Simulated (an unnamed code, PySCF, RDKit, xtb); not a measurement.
# CHLiS: a search for the lowest isomer

Task: start from the formula CHLiS, draw up candidate structures, narrow them down in stages, and characterise the one that lies lowest at 298.15 K.

Plan: many cheap relaxations first (GFN2-xTB), then density-functional screening, relaxation at PBE0-D3(BJ)/def2-SVP, vibrations and a final energy. The numbers are computed, not measured.

7 further runs of the same task are left out: 7 set aside as unsound or not needed.

**1. Drawing up candidates**

All bonding patterns within simple valence rules are listed by program: one Lewis structure each, at most two rings and one unusual centre or charged pair. O–O, O–halogen and N–halogen bonds and N–N–N chains are not drawn. That gives 4 candidates.

| label | SMILES | spin |
| --- | --- | --- |
| c013 | [Li][C]#[SH] | singlet |
| c331 | [Li][CH]=S | singlet |
| c387 | [Li][S]#C | singlet |
| c988 | [Li-]1[CH]=[S+]1 | singlet |

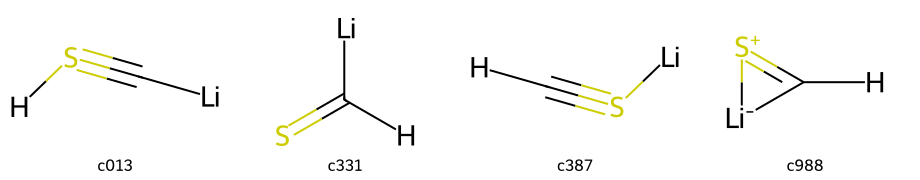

Structural formulas of the candidates.

Candidates are built by distance geometry, with a force field where one applies, in up to four conformers (letters a to d). 10 starts with atoms placed at random are added, to find patterns that the rules miss.

**2. First filter: tight binding**

All 14 starts are relaxed the same way. One of them, c069 (atoms placed at random), in full:

File start.xyz:

```xyz
4
c069
C     -0.984710     0.455900    -0.128230
Li     1.191920    -0.662200    -0.581860
S     -0.758930    -1.264310     0.048550
H      0.565810     0.734980     0.295310
```

The run is started by

```
$ xtb start.xyz --gfn 2 --opt
```

Log (excerpt; [...] marks lines left out):

```text
* xtb version 6.7.1
[...]
          :  # basis functions                  19          :
[...]
          :  # electrons                        12          :
[...]
          :  Hamiltonian                  GFN2-xTB          :
[...]
          :  net charge                          0          :
          :  unpaired electrons                  0          :
[...]
   *** convergence criteria satisfied after 15 iterations ***
[...]
   *** GEOMETRY OPTIMIZATION CONVERGED AFTER 13 ITERATIONS ***
[...]
   *** convergence criteria satisfied after 3 iterations ***
[...]
         ::                     SUMMARY                     ::
         :::::::::::::::::::::::::::::::::::::::::::::::::::::
         :: total energy              -6.060809791961 Eh    ::
         :: gradient norm              0.000383072712 Eh/a0 ::
         :: HOMO-LUMO gap              1.323587001143 eV    ::
         ::.................................................::
         :: SCC energy                -6.099461042362 Eh    ::
         :: -> isotropic ES            0.039929243900 Eh    ::
         :: -> anisotropic ES          0.001360515488 Eh    ::
         :: -> anisotropic XC          0.003497823567 Eh    ::
         :: -> dispersion             -0.001560537969 Eh    ::
         :: repulsion energy           0.038651250400 Eh    ::
         :: add. restraining           0.000000000000 Eh    ::
         :: total charge              -0.000000000001 e     ::
         :::::::::::::::::::::::::::::::::::::::::::::::::::::
[...]
         6        2.0000           -0.3199382              -8.7060 (HOMO)
         7                         -0.2712973              -7.3824 (LUMO)
[...]
     #   Z          covCN         q      C6AA      α(0)
     1   6          2.491    -0.144    31.930     9.228
     2   3          2.063     0.567    32.883    17.343
     3  16          1.738    -0.378   157.658    21.135
     4   1          1.593    -0.045     3.936     3.097
[...]
     #   Z sym  total        # sym  WBO       # sym  WBO       # sym  WBO
 ---------------------------------------------------------------------------
     1   6      2.891 --     3      1.845     4      0.861     2      0.186
     2   3      0.804 --     3      0.495     1      0.186     4      0.123
     3  16      2.355 --     1      1.845     2      0.495
     4   1      0.998 --     1      0.861     2      0.123
 ---------------------------------------------------------------------------
[...]
molecular dipole:
                 x           y           z       tot (Debye)
 q only:        2.141      -0.066      -0.431
   full:        2.991      -0.082      -0.601       7.756
molecular quadrupole (traceless):
[...]
          | TOTAL ENERGY               -6.060809791961 Eh   |
          | GRADIENT NORM               0.000383072712 Eh/α |
          | HOMO-LUMO GAP               1.323587001143 eV   |
           -------------------------------------------------
[...]
```

**3. The minima found**

14 of the 14 relaxations converged; 10 ended on a minimum already found. 4 distinct structures remain:

| label | start | SMILES after | spin | energy (kcal/mol) |
| --- | --- | --- | --- | --- |
| c988a | drawn and random | [Li]1[CH][S]1 ‡ | singlet | 0.0 |
| c407 | random | [LiH]1[C][S]1 ‡ | singlet | 4.9 |
| c069 | random | [H]1[Li][S][C]1 ‡ | singlet | 18.7 |
| c013a | drawn | [Li][C]#[SH] | singlet | 48.5 |

‡ marks the bonded skeleton alone, with all bonds drawn single: no Lewis structure was assigned that passes a check against the bond lengths.

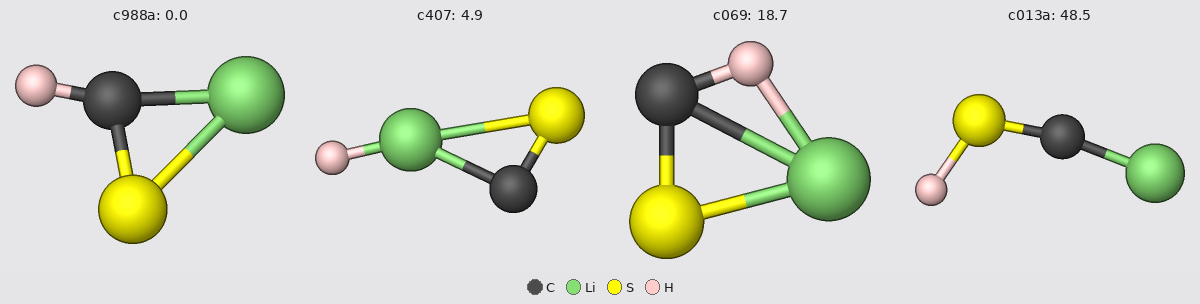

The 4 lowest minima that did not fall apart, with their GFN2-xTB energies in kcal/mol.

**4. Single points on the low minima**

A choice of the minima (the low ones first, few conformers of a pattern, up to a cap) and the lowest that fell apart get a single point at r2SCAN-D4/def2-SVP on the tight-binding geometry, and one at HF/STO-3G for comparison. The lowest singlets are also tried as triplets at the same geometry (label ending in t). The first, c988a:

File input.yaml:

```yaml
crystal:
  periodic: [false, false, false]
  atoms:
    - {symbol: C, position_ang: [0.068203, -0.965451, 0.625948]}
    - {symbol: Li, position_ang: [0.367779, -2.475214, 1.759047]}
    - {symbol: S, position_ang: [-1.223196, -1.841715, 0.053537]}
    - {symbol: H, position_ang: [0.116427, 0.000562, 0.102716]}
basis:
  gaussian:
    orbitals: def2-SVP
hamiltonian:
  xc: r2scan
  dispersion: d4
scf:
  lower_state_search: off
```

The run is started by

```
$ dft run input.yaml --threads 1 --pin off --max-ram 2610MiB --events-out events.jsonl --progress --plain --runs-dir runs
```

Log (excerpt; [...] marks lines left out):

```text
Warning: RAYON_NUM_THREADS=1 ignored (pool sized by the plan → 1); use --threads N
Functional definition: r2SCAN
  name "r2SCAN"
[...]
557 factors; their error is unknown
[...]
mean field -12086.35323540 eV, -444.1652889766 hartree, gradient 1.0e-6 eV, S^2 0.000000; 0 other end points of the search recorded, 0 dependent functions left out
reference -12086.35326359 eV, -444.1652900124 hartree; 13, 13 occupied and 33, 33 virtual orbitals, 557 factors
Total energy: -12086.36530288 eV, -444.1657324482 hartree
Checks for a lower state left out: stability, starts, cluster_reference, orbital_swaps, neighbouring_geometries, increment
```

Run time: 1.2 s. Hardware: 1 thread of Arm Neoverse V1, shared host.

Relative energies in kcal/mol, each column from its lowest structure that stays in one piece:

| label | SMILES | spin | GFN2-xTB | HF/STO-3G | r2SCAN-D4/def2-SVP |
| --- | --- | --- | --- | --- | --- |
| c988a | [Li]1[CH][S]1 ‡ | singlet | 0.0 | 0.0 | 0.0 |
| c069 | [H]1[Li][S][C]1 ‡ | singlet | 18.7 | 36.0 | 23.9 |
| c988at | [Li]1[CH][S]1 ‡ | triplet | – | – | 26.1 |
| c069t | [H]1[Li][S][C]1 ‡ | triplet | – | – | 39.5 |
| c013a | [Li][C]#[SH] | singlet | 48.5 | 91.8 | 52.4 |
| c013at | [Li][C]#[SH] | triplet | – | – | 63.1 |
| c407 | [LiH]1[C][S]1 ‡ | singlet | 4.9 | 44.1 | 69.9 |

‡ marks the bonded skeleton alone, with all bonds drawn single: no Lewis structure was assigned that passes a check against the bond lengths.

**5. Refinement at PBE0-D3(BJ)/def2-SVP**

3 candidates are relaxed at PBE0-D3(BJ)/def2-SVP (chosen among the lowest in one piece, with other spins of them). The first, c988a:

Changes to input.yaml since step 4:

```diff
@@ -11,5 +11,7 @@
 hamiltonian:
-  xc: r2scan
-  dispersion: d4
+  xc: pbe0
+  dispersion: d3bj
 scf:
-  lower_state_search: off
+  lower_state_search: "off"
+relax:
+  f_tol: 0.003
```

The run is started by

```
$ dft run input.yaml --threads 1 --pin off --max-ram 2610MiB --events-out events.jsonl --progress --plain --runs-dir runs
```

Log (excerpt; [...] marks lines left out):

```text
Warning: RAYON_NUM_THREADS=1 ignored (pool sized by the plan → 1); use --threads N
[...]
Functional definition: PBE0
  name "PBE0"
[...]
534 factors; integrals over basis functions are off by at most 2.7e-4 eV
[...]
mean field -12082.22676237 eV, -444.0136438897 hartree, gradient 3.7e-6 eV, S^2 0.000000; 0 other end points of the search recorded, 0 dependent functions left out
[...]
reference -12082.22681560 eV, -444.0136458458 hartree; 13, 13 occupied and 33, 33 virtual orbitals, 534 factors
relax step   1: F+E_penalty+E_count = -12082.29000630 eV  Δ(F+E_penalty+E_count) = +0.000e0 eV  max|allowed force component| = 4.583e-1 eV/Å  Δτ_max = 0.0000 Å  (13 SCF iters, accepted)
[...]
relax step   5: F+E_penalty+E_count = -12082.36380234 eV  Δ(F+E_penalty+E_count) = -2.854e-5 eV  max|allowed force component| = 3.773e-3 eV/Å  Δτ_max = 0.0019 Å  (14 SCF iters, accepted)
[...]
relax step   6: F+E_penalty+E_count = -12082.36380272 eV  Δ(F+E_penalty+E_count) = -3.837e-7 eV  max|allowed force component| = 1.523e-4 eV/Å  Δτ_max = 0.0001 Å  (9 SCF iters, accepted)
Total energy: -12082.36386032 eV, -444.0186821463 hartree
Atom 0 at     0.087362    -0.930576     0.621823 Å, force     0.000063    -0.000130     0.000121 eV/Å
Atom 1 at     0.294856    -2.489106     1.705819 Å, force    -0.000003    -0.000037     0.000022 eV/Å
Atom 2 at    -1.173173    -1.898907     0.128950 Å, force    -0.000017     0.000015    -0.000023 eV/Å
Atom 3 at     0.120168     0.036771     0.084656 Å, force    -0.000043     0.000152    -0.000120 eV/Å
Dipole moment:     0.345841    -0.472455     0.566117 e Å
Checks for a lower state left out: stability, starts, cluster_reference, orbital_swaps, neighbouring_geometries, increment
```

Run time: 6 s. Hardware: 1 thread of Arm Neoverse V1, shared host.

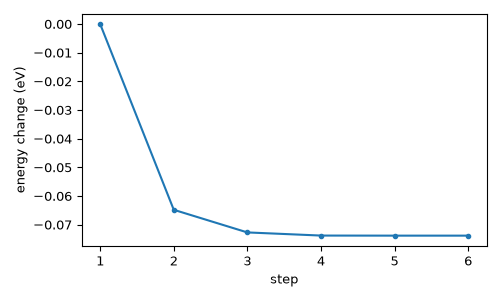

Energy along the run, all evaluated steps.

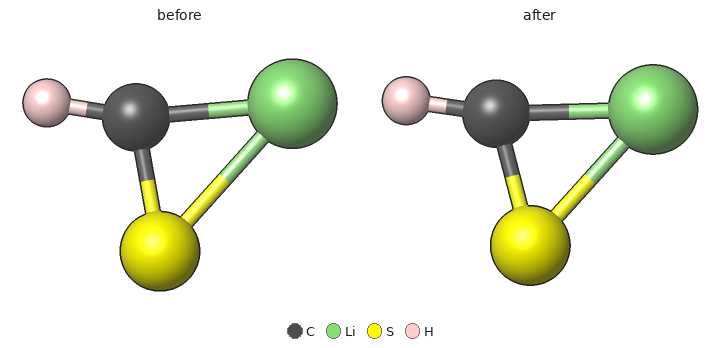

Before and after, at one scale.

After the run. Bond lengths: C1–Li2 1.910 Å, C1–S3 1.664 Å, Li2–S3 2.234 Å, C1–H4 1.107 Å. Angles: C1–Li2–S3 46.6°, Li2–C1–S3 77.0°, C1–S3–Li2 56.4°, Li2–C1–H4 170.2°, S3–C1–H4 112.8°.

**6. Ranking at PBE0-D3(BJ)/def2-SVP**

| label | spin | r2SCAN-D4/def2-SVP (kcal/mol) | PBE0-D3(BJ)/def2-SVP, relaxed (kcal/mol) | time |
| --- | --- | --- | --- | --- |
| c988a | singlet | 0.0 | 0.0 | 6 s |
| c988at | triplet | 26.1 | 22.1 | 33 s |
| c069 | singlet | 23.9 | 25.6 | 5.1 s |

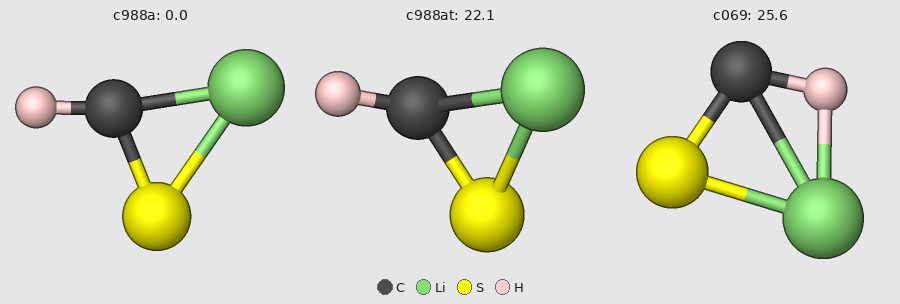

The relaxed structures, with energies at PBE0-D3(BJ)/def2-SVP in kcal/mol.

**7. Are they minima? Harmonic frequencies**

The lowest few in one piece go on as finalists. Harmonic vibrations at PBE0-D3(BJ)/def2-SVP test each finalist and give the zero-point energy and the thermal terms. The first, c988a:

File input.yaml:

```yaml
crystal:
  periodic: [false, false, false]
  atoms:
    - symbol: C
      position_ang: [0.087362, -0.930576, 0.621823]
    - symbol: Li
      position_ang: [0.294856, -2.489106, 1.705819]
    - symbol: S
      position_ang: [-1.173173, -1.898907, 0.128950]
    - symbol: H
      position_ang: [0.120168, 0.036771, 0.084656]
basis:
  gaussian:
    orbitals: def2-SVP
hamiltonian:
  xc: {name: PBE0}
  dispersion: d3bj
scf:
  lower_state_search: off
phonons: {}
```

The run is started by

```
$ dft run input.yaml --threads 1 --pin off --max-ram 2610MiB --events-out events.jsonl --progress --plain --runs-dir runs
```

Log (excerpt; [...] marks lines left out):

```text
Warning: RAYON_NUM_THREADS=1 ignored (pool sized by the plan → 1); use --threads N
[... 2 set-up lines as earlier in the session ...]
[...]
534 factors; integrals over basis functions are off by at most 4.2e-4 eV
[...]
mean field -12082.30047010 eV, -444.0163525989 hartree, gradient 2.4e-6 eV, S^2 0.000000; 0 other end points of the search recorded, 0 dependent functions left out
[...]
reference -12082.30052770 eV, -444.0163547155 hartree; 13, 13 occupied and 33, 33 virtual orbitals, 534 factors
[...]
534 factors; integrals over basis functions are off by at most 4.3e-4 eV
mean field -12082.30038716 eV, -444.0163495509 hartree, gradient 2.3e-6 eV, S^2 0.000000; 0 other end points of the search recorded, 0 dependent functions left out
[...]
reference -12082.30044473 eV, -444.0163516663 hartree; 13, 13 occupied and 33, 33 virtual orbitals, 534 factors
[...]
534 factors; integrals over basis functions are off by at most 4.2e-4 eV
[...]
534 factors; integrals over basis functions are off by at most 4.2e-4 eV
mean field -12082.30041773 eV, -444.0163506741 hartree, gradient 2.8e-6 eV, S^2 0.000000; 0 other end points of the search recorded, 0 dependent functions left out
[...]
reference -12082.30047533 eV, -444.0163527912 hartree; 13, 13 occupied and 33, 33 virtual orbitals, 534 factors
Total energy: -12082.36385994 eV, -444.0186821323 hartree
Atom 0 at     0.087362    -0.930576     0.621823 Å, force    -0.000087    -0.000177     0.000030 eV/Å
Atom 1 at     0.294856    -2.489106     1.705819 Å, force    -0.000102    -0.000030    -0.000068 eV/Å
Atom 2 at    -1.173173    -1.898907     0.128950 Å, force     0.000223     0.000070     0.000146 eV/Å
Atom 3 at     0.120168     0.036771     0.084656 Å, force    -0.000034     0.000137    -0.000108 eV/Å
Dipole moment:     0.345842    -0.472454     0.566118 e Å
Vibrations: 413.03 685.60 685.92 986.95 1088.86 3066.18 cm⁻¹, zero-point energy 0.429391 eV
Checks for a lower state left out: stability, starts, cluster_reference, orbital_swaps, neighbouring_geometries, increment
```

Wall time 12 s (1 thread of Arm Neoverse V1, shared host).

**8. Thermal terms of the finalists**

At 298.15 K and 1 atm, ideal gas, rigid rotor and harmonic oscillator:

| label | SMILES | spin | point group | lowest mode (cm⁻¹) | zero-point (kcal/mol) | G − E (kcal/mol) |
| --- | --- | --- | --- | --- | --- | --- |
| c988a | [Li]1[CH][S]1 ‡ | singlet | Cs | 413 | 9.9 | -5.7 |
| c988at | [Li]1[CH][S]1 ‡ | triplet | C1 | 311 | 8.9 | -7.9 |
| c069 | [H]1[Li][S][C]1 ‡ | singlet | Cs | 428 | 8.8 | -6.8 |

Chiral structures get −RT ln 2 for their mirror image.

‡ marks the bonded skeleton alone, with all bonds drawn single: no Lewis structure was assigned that passes a check against the bond lengths.

**9. Energies at the top level**

Each finalist gets a single point at CCSD(T)/def2-TZVPP.

c988a, CCSD(T)/def2-TZVPP:

File input.yaml:

```yaml
basis:
  gaussian:
    orbitals: def2-TZVPP
crystal:
  periodic: [false, false, false]
  atoms:
    - symbol: C
      position_ang: [0.087362, -0.930576, 0.621823]
    - symbol: Li
      position_ang: [0.294856, -2.489106, 1.705819]
    - symbol: S
      position_ang: [-1.173173, -1.898907, 0.128950]
    - symbol: H
      position_ang: [0.120168, 0.036771, 0.084656]
correlation:
  method: ccsd_t
  frozen_orbitals: {S: 5, C: 1, H: 0, Li: 0}
```

The run is started by

```
$ dft run input.yaml --threads 1 --pin off --max-ram 2610MiB --events-out events.jsonl --progress --plain --runs-dir runs
```

Log (excerpt; [...] marks lines left out):

```text
Warning: RAYON_NUM_THREADS=1 ignored (pool sized by the plan → 1); use --threads N
Functional definition: HF
  name "HF"
[...]
659 factors; integrals over basis functions are off by at most 1.1e-3 eV
[...]
mean field -12066.17899788 eV, -443.4238994220 hartree, gradient 1.7e-6 eV, S^2 0.000000; 0 other end points of the search recorded, 0 dependent functions left out
6 core orbitals not correlated: weight in the atoms' cores, before any rotation towards them, 1.000 or more for the frozen orbitals, at most 0.000 for the correlated occupied ones
reference -12066.17899788 eV, -443.4238994220 hartree; 7, 7 occupied and 93, 93 virtual orbitals, 659 factors
second order -9.94832060 eV of doubles, -0.00000000 eV of singles
cycle   1  -10.31251942 eV  change   -3.6e-1 eV  update   9.2e-2
[...]
cycle  11  -10.70177135 eV  change   -1.0e-5 eV  update   7.3e-6
perturbative correction -0.53755638 eV, -0.0197548327 hartree
Total energy: -12077.41832561 eV, -443.8369370981 hartree
```

Wall time 3.9 s (1 thread of Arm Neoverse V1, shared host).

**10. c988at at CCSD(T)/def2-TZVPP**

File input.yaml:

```yaml
crystal:
  periodic: [false, false, false]
  atoms:
    - {symbol: C, position_ang: [0.089835, -0.994504, 0.247101]}
    - {symbol: Li, position_ang: [0.291344, -2.393492, 1.737805]}
    - {symbol: S, position_ang: [-1.252150, -1.986328, 0.200263]}
    - {symbol: H, position_ang: [0.200184, 0.092506, 0.356079]}
basis:
  gaussian:
    orbitals: def2-TZVPP
magnetization:
  spin_polarized: true
  initial_magnetization: 2
correlation:
  method: ccsd_t
  frozen_orbitals: {S: 5, C: 1, H: 0, Li: 0}
scf:
  omitted_lower_state_checks: [cluster_reference]
```

The run is started by

```
$ dft run input.yaml --threads 1 --pin off --max-ram 2610MiB --events-out events.jsonl --progress --plain --runs-dir runs
```

Log (excerpt; [...] marks lines left out):

```text
Warning: RAYON_NUM_THREADS=1 ignored (pool sized by the plan → 1); use --threads N
[... 2 set-up lines as earlier in the session ...]
[...]
660 factors; integrals over basis functions are off by at most 1.2e-3 eV
[...]
mean field -12065.73505045 eV, -443.4075846549 hartree, gradient 1.5e-6 eV, S^2 2.046624; 0 other end points of the search recorded, 0 dependent functions left out
6 core orbitals not correlated: weight in the atoms' cores, before any rotation towards them, 1.000 or more for the frozen orbitals, at most 0.000 for the correlated occupied ones
reference -12065.73505045 eV, -443.4075846549 hartree; 8, 6 occupied and 92, 94 virtual orbitals, 660 factors
second order -9.18966894 eV of doubles, -0.00000000 eV of singles
cycle   1  -9.68745957 eV  change   -5.0e-1 eV  update   8.7e-2
[...]
cycle  13  -10.08373827 eV  change   -7.6e-6 eV  update   1.2e-5
perturbative correction -0.46821344 eV, -0.0172065266 hartree
Total energy: -12076.28700215 eV, -443.7953617278 hartree
Checks for a lower state left out: cluster_reference
```

It took 19 s on 1 thread of Arm Neoverse V1, shared host; peak memory 0.73 GiB.

For c069 the log finds that unrestricted Hartree-Fock orbitals lie lower, a sign to watch the closed-shell reference there.

**11. Free energies and the winner**

Energies in kcal/mol from c988a; G adds the thermal terms to the CCSD(T)/def2-TZVPP energy. The columns left of the relaxed level are at the tight-binding geometries.

| label | SMILES | spin | r2SCAN-D4/def2-SVP | PBE0-D3(BJ)/def2-SVP | HF/def2-TZVPP | MP2/def2-TZVPP | CCSD(T)/def2-TZVPP | G | share at equilibrium | T1 |
| --- | --- | --- | --- | --- | --- | --- | --- | --- | --- | --- |
| c988a | [Li]1[CH][S]1 ‡ | singlet | 0.0 | 0.0 | 0.0 | 0.0 | 0.0 | 0.0 | 100.0 % | 0.021 |
| c069 | [H]1[Li][S][C]1 ‡ | singlet | 23.9 | 25.6 | 24.2 | 24.0 | 22.5 | 21.3 | < 0.1 % | 0.024 |
| c988at | [Li]1[CH][S]1 ‡ | triplet | 26.1 | 22.1 | 10.2 | 27.7 | 26.1 | 23.8 | < 0.1 % | 0.030 |

‡ marks the bonded skeleton alone, with all bonds drawn single: no Lewis structure was assigned that passes a check against the bond lengths.

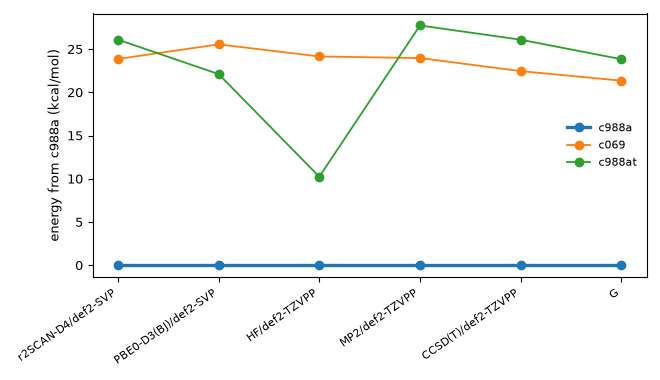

The finalists at each level, measured from c988a.

Lowest found: c988a, `[Li]1[CH][S]1` ‡, a singlet of point group Cs. Bond lengths: C1–Li2 1.910 Å, C1–S3 1.664 Å, Li2–S3 2.234 Å, C1–H4 1.107 Å. Angles: C1–Li2–S3 46.6°, Li2–C1–S3 77.0°, C1–S3–Li2 56.4°, Li2–C1–H4 170.2°, S3–C1–H4 112.8°.

```xyz
4

C     0.0874   -0.9306    0.6218
Li    0.2949   -2.4891    1.7058
S    -1.1732   -1.8989    0.1290
H     0.1202    0.0368    0.0847
```

‡ marks the bonded skeleton alone, with all bonds drawn single: no Lewis structure was assigned that passes a check against the bond lengths.

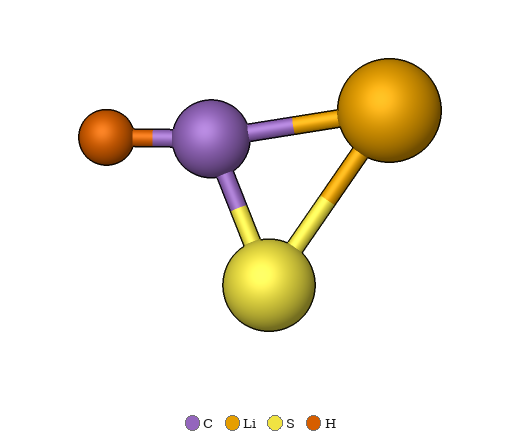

The lowest structure found, seen from a chosen angle (carbon purple, lithium amber, sulfur yellow, hydrogen orange).

**12. Density, orbitals and dipole (PBE0/def2-TZVPD)**

File input.yaml:

```yaml
crystal:
  periodic: [false, false, false]
  atoms:
    - {symbol: C, position_ang: [0.087362, -0.930576, 0.621823]}
    - {symbol: Li, position_ang: [0.294856, -2.489106, 1.705819]}
    - {symbol: S, position_ang: [-1.173173, -1.898907, 0.128950]}
    - {symbol: H, position_ang: [0.120168, 0.036771, 0.084656]}
basis:
  gaussian:
    orbitals: def2-TZVPD
output:
  forces: true
  orbitals: {seedname: orbitals}
hamiltonian:
  xc: {name: PBE0}
```

The run is started by

```
$ dft run input.yaml --threads 1 --pin off --max-ram 2610MiB --events-out events.jsonl --progress --plain --runs-dir runs
```

Log (excerpt; [...] marks lines left out):

```text
Warning: RAYON_NUM_THREADS=1 ignored (pool sized by the plan → 1); use --threads N
[... 2 set-up lines as earlier in the session ...]
[...]
705 factors; their error is unknown
[...]
mean field -12087.39554015 eV, -444.2035929696 hartree, gradient 3.9e-5 eV, S^2 0.000000; 0 other end points of the search recorded, 0 dependent functions left out
[...]
reference -12087.39558419 eV, -444.2035945881 hartree; 13, 13 occupied and 96, 96 virtual orbitals, 705 factors
Total energy: -12087.39558419 eV, -444.2035945881 hartree
Atom 0 at     0.087362    -0.930576     0.621823 Å, force    -0.181672     0.108455    -0.215816 eV/Å
Atom 1 at     0.294856    -2.489106     1.705819 Å, force    -0.045768     0.013115    -0.046076 eV/Å
Atom 2 at    -1.173173    -1.898907     0.128950 Å, force     0.261297     0.164829     0.123123 eV/Å
Atom 3 at     0.120168     0.036771     0.084656 Å, force    -0.033857    -0.286399     0.138769 eV/Å
Dipole moment:     0.390371    -0.478743     0.607169 e Å
```

Run time: 2.3 s. Hardware: 1 thread of Arm Neoverse V1, shared host.

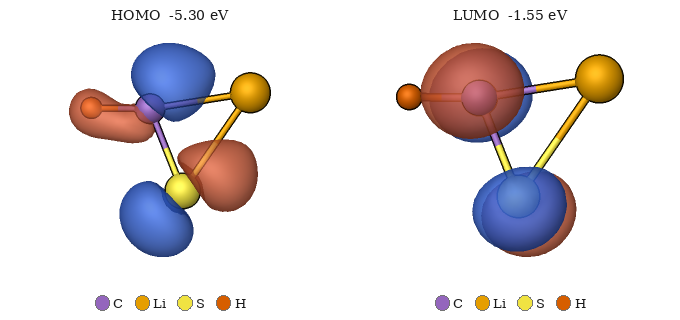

Frontier orbitals of this run, surfaces at ±0.2 Å^-3/2.

[end of part 1 of 2]
